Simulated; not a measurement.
The input:

```
crystal:
  lattice:
    - [-1.5657978469, 1.5657978469, 1.5657978469]
    - [1.5657978469, -1.5657978469, 1.5657978469]
    - [1.5657978469, 1.5657978469, -1.5657978469]
  atoms:
    - { symbol: Zn, position: [0.0, 0.0, 0.0] }
basis:
  ecutwfc: 420
  ecutrho_ratio: 4
kpoints:
  mp_grid: { grid: [18, 18, 18] }
  band_path:
    path:
      - [[0.0, 0.0, 0.0], [0.5, -0.5, 0.5], [0.0, 0.0, 0.5], [0.0, 0.0, 0.0], [0.25, 0.25, 0.25], [0.5, -0.5, 0.5]]
      - [[0.25, 0.25, 0.25], [0.0, 0.0, 0.5]]
    npoints: 10
hamiltonian:
  xc: pbe
scf:
  occupations: { method: gaussian, width: 0.05 }
  n_extra_bands: 20
output:
  forces: true
  stress: true
  eigenvalues: true
  populations: true
  dos: { projected: true, de: 0.02, nscf_kmesh: { grid: [27, 27, 27] } }
  bader: true
magnetization:
  noncollinear: true
  spin_orbit: true
checkpoint:
  read: start.run
  write: ck
  compress: false
  write_wavefunctions: false
  write_every: 100000
```

Predict the main features of the band structure and density of states. The path is Γ–H–N–Γ–P–H|P–N.

A metal: 4 spinor bands cross the Fermi level along this path (the two partners of a degenerate pair count as two). Bands cross the Fermi level on Γ–H, H–N, N–Γ, Γ–P and P–N, and not on P–H. The density of states at the Fermi level is about 0.32 per eV and cell (mean within 0.25 eV).

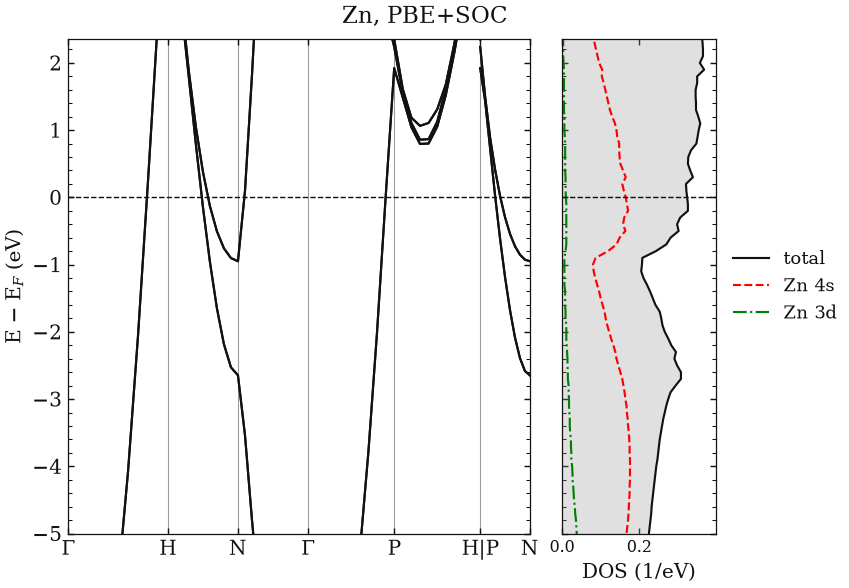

Band structure and density of states. Energies are counted from the Fermi level. The partial curves are projected on Löwdin-orthogonalised atomic shells; they sum to less than the total at higher energies, where shells without a projector contribute.

Timing: the PBE single point with spin-orbit coupling behind this took 14 s of wall time on 4 threads (processor not recorded). The program was a development build.
